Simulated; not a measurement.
# AlH4N: short molecular-dynamics run from a Python script

How does AlH4N move over a short run? Aim: a short molecular-dynamics run, for AlH4N, run from a script.

All numbers are computed with the Python package of the program. Level of theory: Hartree-Fock/6-31G*.

## 1. The system

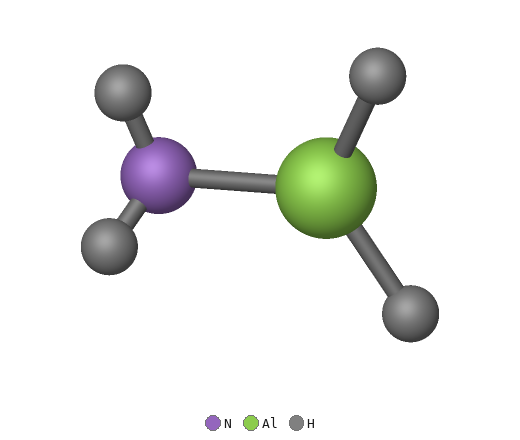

The structure that the script starts from, seen from a chosen angle (nitrogen purple, aluminium green, hydrogen grey).

No structure file is read: the coordinates are typed or built in the script.

## 2. Script

The input, alh4n.py:

```python
"""Molecular dynamics of one AlH4N molecule."""

import dft as az
import numpy as np

GEOMETRY = """
N    -0.20530   -1.15530   -0.08520
Al   -0.08330    0.78940   -0.12570
H     0.62250   -1.50040   -0.44440
H    -0.28380   -1.37920    0.90030
H     0.17240    1.54330   -1.52550
H    -0.18040    1.63830    1.23430
"""

alh4n = az.Crystal.molecule()
for line in GEOMETRY.strip().splitlines():
    symbol, *xyz = line.split()
    alh4n = alh4n.atom(symbol, [float(v) for v in xyz])

model = alh4n.calculation()
model = model.basis(gaussian="6-31G*")
model = model.functional("hf")
model = model.scf(lower_state_search="standard")
symbols = [site.symbol for site in alh4n.cartesian_sites]
start = np.array([site.position_ang for site in alh4n.cartesian_sites], dtype=float)
rep = model.relax(force_tolerance=0.02).run(threads=1).report
end = np.array(rep["positions_ang"])
minimum = az.Crystal.molecule()
for symbol, place in zip(symbols, end):
    minimum = minimum.atom(symbol, place.tolist())

# dynamics from the relaxed geometry
model = (
    minimum.calculation()
    .basis(gaussian="6-31G*")
    .functional("hf")
    .scf(lower_state_search="standard")
    .md("nvt_langevin", timestep=1.0, steps=20, temperature=300, initial_velocities="maxwell_boltzmann", seed=90, friction=0.05)
)
frames = []
out = model.session().plan().execute(on_event=lambda e: frames.append(e["data"]) if e["event"] == "md_step" else None)
print("t (fs)   E_pot (eV)      E_kin (eV)   T (K)   d(0-1) (A)")
for f in frames[::2]:
    xyz = np.array(f["positions_ang"])
    print(f"{f['time_fs']:6.2f} {f['lagrangian_ev']:14.5f} {f['e_kin_ev']:10.5f} {f['temperature_k']:8.1f} {np.linalg.norm(xyz[0] - xyz[1]):9.4f}")
print("mean temperature", round(float(np.mean([f["temperature_k"] for f in frames])), 1), "K")
```

## 3. What the engine is handed

The engine receives this input (first run):

```yaml
crystal:
  periodic: [false, false, false]
  atoms:
    - { symbol: "N", position_ang: [-0.2053, -1.1553, -0.0852] }
    - { symbol: Al, position_ang: [-0.0833, 0.7894, -0.1257] }
    - { symbol: H, position_ang: [0.6225, -1.5004, -0.4444] }
    - { symbol: H, position_ang: [-0.2838, -1.3792, 0.9003] }
    - { symbol: H, position_ang: [0.1724, 1.5433, -1.5255] }
    - { symbol: H, position_ang: [-0.1804, 1.6383, 1.2343] }
basis:
  gaussian:
    orbitals: "6-31G*"
hamiltonian:
  xc: hf
scf:
  lower_state_search: standard
relax:
  f_tol: 0.02
```

## 4. Running it

Command:

```console
python alh4n.py
```

The log of the run:

```text
t (fs)   E_pot (eV)      E_kin (eV)   T (K)   d(0-1) (A)
  0.00    -8127.93466    0.19389    250.0    1.7711
  2.00    -8127.91589    0.15069    194.3    1.7845
  4.00    -8127.88452    0.08818    113.7    1.7980
  6.00    -8127.86359    0.07356     94.9    1.8083
  8.00    -8127.86882    0.10089    130.1    1.8149
 10.00    -8127.84961    0.13011    167.8    1.8205
 12.00    -8127.83172    0.11519    148.5    1.8180
 14.00    -8127.80832    0.12003    154.8    1.8070
 16.00    -8127.84589    0.14681    189.3    1.7985
 18.00    -8127.87055    0.16311    210.3    1.7877
 20.00    -8127.83967    0.26921    347.1    1.7737
mean temperature 171.5 K
```

It took 10 s on 1 thread of Arm Neoverse V2, shared host; peak memory 0.16 GiB.

## 5. What changed from run to run

The engine's inputs for the other runs:

Run 2, against run 1:

```diff
@@ -4,6 +4,6 @@
-    - { symbol: "N", position_ang: [-0.2053, -1.1553, -0.0852] }
-    - { symbol: Al, position_ang: [-0.0833, 0.7894, -0.1257] }
-    - { symbol: H, position_ang: [0.6225, -1.5004, -0.4444] }
-    - { symbol: H, position_ang: [-0.2838, -1.3792, 0.9003] }
-    - { symbol: H, position_ang: [0.1724, 1.5433, -1.5255] }
-    - { symbol: H, position_ang: [-0.1804, 1.6383, 1.2343] }
+    - { symbol: "N", position_ang: [0.05096390167521366, -0.9518774064127355, 0.07903422653110344] }
+    - { symbol: Al, position_ang: [-0.03139111145096036, 0.8098585737452302, -0.08326628529344461] }
+    - { symbol: H, position_ang: [0.2837609345018188, -1.5830707240083972, -0.6586616148761415] }
+    - { symbol: H, position_ang: [-0.1286340822090068, -1.4570137805701588, 0.9212885154064028] }
+    - { symbol: H, position_ang: [0.2866336934265165, 1.4518518580486537, -1.4950294055189086] }
+    - { symbol: H, position_ang: [-0.41923333594358164, 1.6663514791974074, 1.190434563750988] }
@@ -17,2 +17,8 @@
-relax:
-  f_tol: 0.02
+md:
+  timestep: 1.0
+  n_steps: 20
+  ensemble: nvt_langevin
+  temperature: 300.0
+  friction: 0.05
+  initial_velocities: maxwell_boltzmann
+  seed: 90
```

Lines on the test bed's own set-up are left out of the output.

## 6. The runs side by side

From the records of these 2 runs:

```
run  kind of run  energy from run 1 (eV)  SCF cycles in all  CPU time (s)
  1   relaxation                  0.0000                 64           3.6
  2     dynamics                  0.0950                124           6.1
```

## 7. Path of the relaxation of run 1

Step by step:

```csv
step,E - E(step 1) (eV),largest force component (eV/Å)
1,0.0000,4.0229
2,-0.3443,1.8907
3,-0.4319,1.4575
4,-0.4993,2.5926
5,-0.5608,0.8706
6,-0.6336,0.0972
7,-0.6347,0.0203
8,-0.6349,0.0119
```

Step 1 is the start.

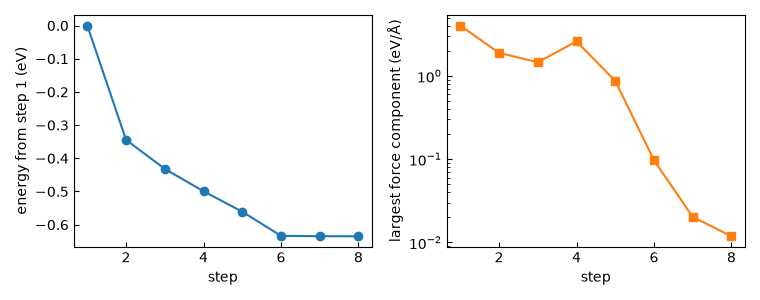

Energy and largest force along the relaxation.

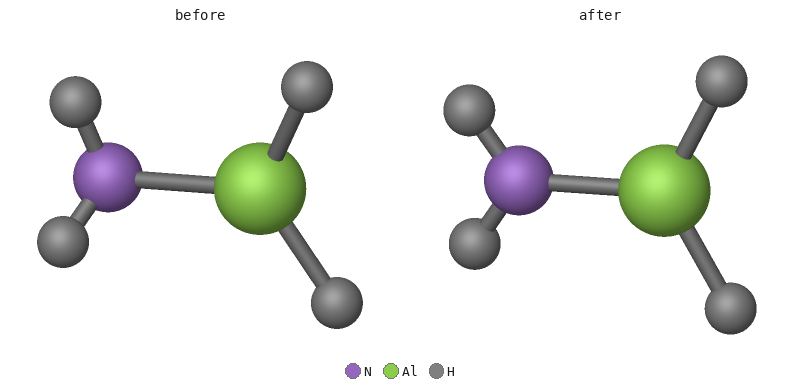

Before and after, at one scale.

Before: Bond lengths: N1–Al2 1.949 Å, N1–H3 0.966 Å, N1–H4 1.014 Å, Al2–H5 1.610 Å, Al2–H6 1.606 Å. Angles: N1–Al2–H5 119.7°, N1–Al2–H6 120.4°, H5–Al2–H6 119.9°, Al2–N1–H3 107.2°, Al2–N1–H4 104.2°, H3–N1–H4 110.4°.

After: Bond lengths: N1–Al2 1.771 Å, N1–H3 0.998 Å, N1–H4 0.998 Å, Al2–H5 1.583 Å, Al2–H6 1.583 Å. Angles: N1–Al2–H5 118.4°, N1–Al2–H6 118.4°, H5–Al2–H6 123.2°, Al2–N1–H3 124.9°, Al2–N1–H4 124.9°, H3–N1–H4 110.2°.

## 8. Frames and traces

Step by step:

```csv
time (fs),T (K),change of potential energy (meV/atom),mean square move (Å²)
0.0,250,0.0,0.0000
1.0,218,1.0,0.0005
2.0,194,3.1,0.0018
3.0,122,5.6,0.0034
4.0,114,8.4,0.0050
5.0,95,10.6,0.0066
6.0,95,11.8,0.0080
7.0,80,11.1,0.0091
8.0,130,11.0,0.0105
9.0,168,12.2,0.0128
10.0,168,14.2,0.0152
11.0,128,15.0,0.0171
12.0,149,17.2,0.0188
13.0,129,20.7,0.0204
14.0,155,21.1,0.0219
15.0,199,18.0,0.0233
16.0,189,14.8,0.0247
17.0,166,12.3,0.0259
18.0,210,10.7,0.0273
19.0,296,11.5,0.0293
20.0,347,15.8,0.0327
```

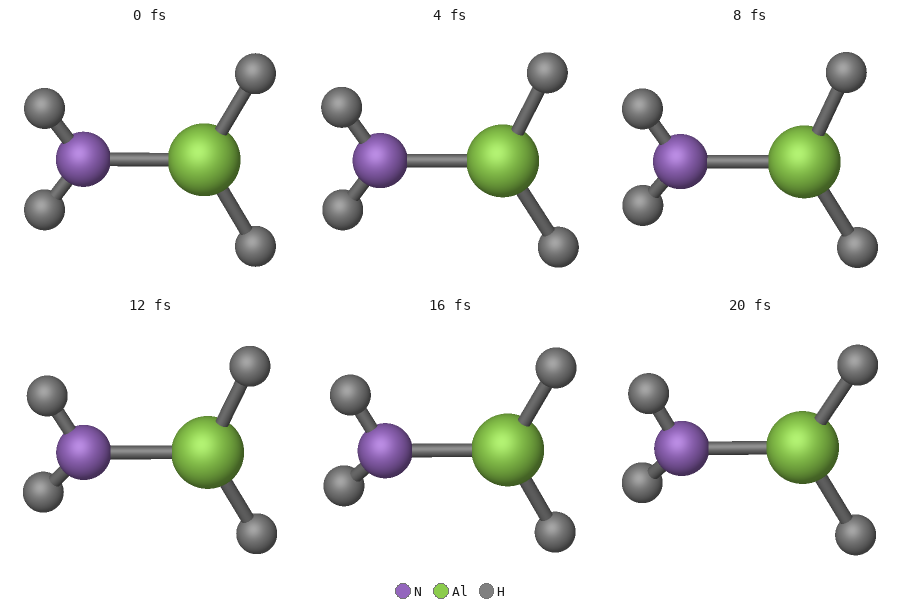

Snapshots along the run, at one scale. Sticks are drawn by distance alone, so a stretched bond can lose its stick.

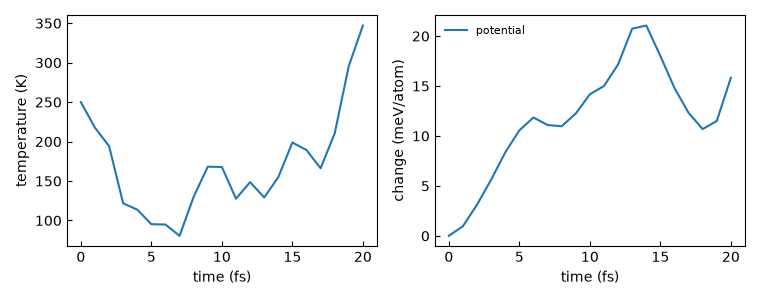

Temperature and energies against time.

Positions (Å) and forces (eV/Å) at 20.0 fs:

```xyz
6

N     0.079   -0.940    0.064   -0.508   -0.301   -0.505
Al    0.012    0.828   -0.059    0.185    0.621   -0.660
H    -0.084   -1.604   -0.688    0.344    0.602    0.560
H    -0.154   -1.360    0.935    0.024   -0.342    0.248
H     0.277    1.486   -1.532   -0.152   -0.240    0.621
H    -0.263    1.749    1.235    0.107   -0.340   -0.263
```

## 9. Outcome

| quantity | value |
| --- | --- |
| runs compared | 2 |
| moves of the relaxation of run 1 | 7 |
| energy gained in run 1 | 0.635 eV |
| last largest force component of run 1 | 0.0119 eV/Å |
| length of the run | 20 steps, 20 fs |
| mean temperature, second half | 194 K |
| farthest move | 0.40 Å |

**Reading.** Run 1: The relaxation took 7 moves; the largest shift is 0.409 Å, of atom 3 (H). The temperature swings between 80 and 347 K, with a mean of 194 K in the second half; 6 atoms fluctuate widely. A run of 20 fs is far too short for averages. Reading the output:
- The trajectory is only some femtoseconds long, and gives no averages; where the script doesn't relax first, it starts from a rough generated geometry.
- The printed temperature counts all 3N degrees of freedom under Langevin dynamics, so the first row lies under the target.
- With hydrogen a step over 0.5 fs is long.
